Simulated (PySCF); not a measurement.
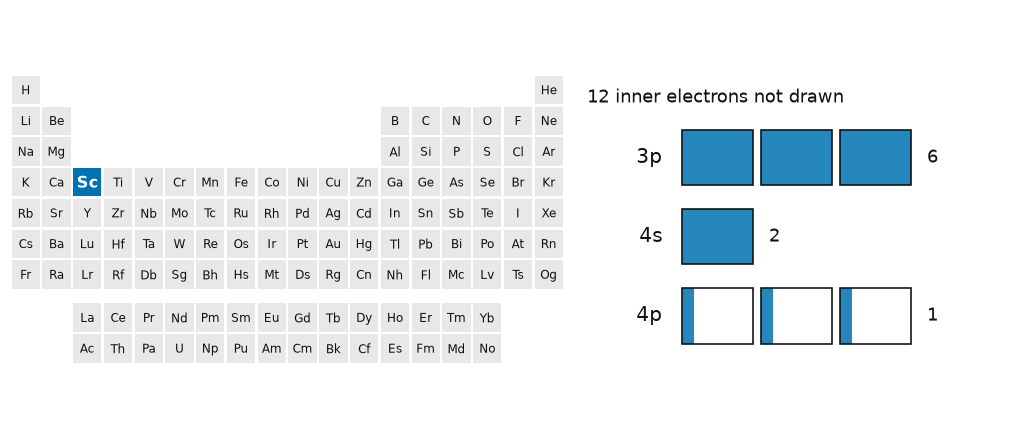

Fig. 1: Left, the place of scandium in the periodic table; right, the outer shells of the nominal configuration: a box for each of the 2l + 1 orbitals, shaded by the share of the shell that is filled, with the electron count at the right.

# Atomic calculation, with input and output: Sc

Sc, configuration 1s2 2s2 2p6 3s2 3p6 4s2 4p1, multiplicity 2. Level asked for: unrestricted PBE0, x2c-TZVPPall plus 1 even-tempered diffuse shell per l, spin-free X2C-1e, Gaussian nucleus (PySCF).

What the run reported:

- outcome: not converged
- total energy: −763.864222 hartree
- ⟨S²⟩: 0.765
- ⟨L²⟩: 2.15
- SCF iterations: 170
- hardware: 1 CPU thread, shared host
- CPU time: 20 s (integrals apart)

What went wrong:

The run did not meet its convergence test in 170 iterations, so its last values are not results. This is not the ground configuration of the species.

The input:
```python
from pyscf import gto, scf, dft, mp, cc
import basis_set_exchange as bse
mol = gto.M(atom="Sc 0 0 0", charge=0, spin=1, symmetry="D2h",
            basis=gto.basis.parse(bse.get_basis("x2c-TZVPPall", elements=["Sc"], fmt="nwchem", augment_diffuse=1)),
            nucmod="G")
mf = dft.UKS(mol, xc="PBE0").sfx2c1e()
mf.irrep_nelec = {'Ag': (4, 4), 'B1u': (2, 2), 'B2u': (3, 2), 'B3u': (2, 2)}
mf.kernel()
```

The script is an equivalent of what the driver set up; the driver started from orbitals of its own, so the log can be shorter than this script's would be, and it computed the properties (radii, ⟨L²⟩, response) afterwards. It held the occupations shell by shell, which the script's counts by irreducible representation don't always enforce.

Log (extracts):
```
damping factor = 0
level_shift factor = 0
DIIS = <class 'pyscf.scf.diis.CDIIS'>
diis_start_cycle = 1
diis_space = 10
diis_damp = 0
SCF conv_tol = 1e-09
SCF conv_tol_grad = None
number electrons alpha = 11  beta = 10
XC functionals = PBE0
    C. Adamo and V. Barone.,  J. Chem. Phys. 110, 6158 (1999)
    M. Ernzerhof and G. E. Scuseria.,  J. Chem. Phys. 110, 5029 (1999)
cycle= 1 E= -763.885595576318  delta_E= -0.0288  |g|= 0.104  |ddm|= 0.746
cycle= 2 E= -763.89820624813  delta_E= -0.0126  |g|= 0.0274  |ddm|= 0.388
cycle= 3 E= -763.868082698193  delta_E= 0.0301  |g|= 0.0592  |ddm|= 1.15
cycle= 4 E= -763.867490913022  delta_E= 0.000592  |g|= 0.0521  |ddm|= 0.139
cycle= 5 E= -763.868031347915  delta_E= -0.00054  |g|= 0.0335  |ddm|= 0.144
cycle= 6 E= -763.863663039922  delta_E= 0.00437  |g|= 0.042  |ddm|= 0.198
cycle= 7 E= -763.865603519282  delta_E= -0.00194  |g|= 0.0271  |ddm|= 0.0648
cycle= 8 E= -763.865737183997  delta_E= -0.000134  |g|= 0.0266  |ddm|= 0.00508
cycle= 9 E= -763.862466165514  delta_E= 0.00327  |g|= 0.0389  |ddm|= 0.144
cycle= 10 E= -763.862294940114  delta_E= 0.000171  |g|= 0.0394  |ddm|= 0.0673
[... 86 cycles left out ...]
cycle= 47 E= -763.860294643508  delta_E= -5.06e-05  |g|= 0.00686  |ddm|= 0.00566
cycle= 48 E= -763.860316368877  delta_E= -2.17e-05  |g|= 0.00722  |ddm|= 0.00472
cycle= 49 E= -763.86028734799  delta_E= 2.9e-05  |g|= 0.00738  |ddm|= 0.00458
cycle= 50 E= -763.860263198522  delta_E= 2.41e-05  |g|= 0.00736  |ddm|= 0.00434
cycle= 51 E= -763.860245348645  delta_E= 1.78e-05  |g|= 0.00728  |ddm|= 0.004
cycle= 52 E= -763.860232541512  delta_E= 1.28e-05  |g|= 0.00712  |ddm|= 0.00354
cycle= 53 E= -763.860211574798  delta_E= 2.1e-05  |g|= 0.007  |ddm|= 0.00281
cycle= 54 E= -763.860201524149  delta_E= 1.01e-05  |g|= 0.00675  |ddm|= 0.00334
cycle= 55 E= -763.860184009326  delta_E= 1.75e-05  |g|= 0.00664  |ddm|= 0.00347
cycle= 56 E= -763.860179
```
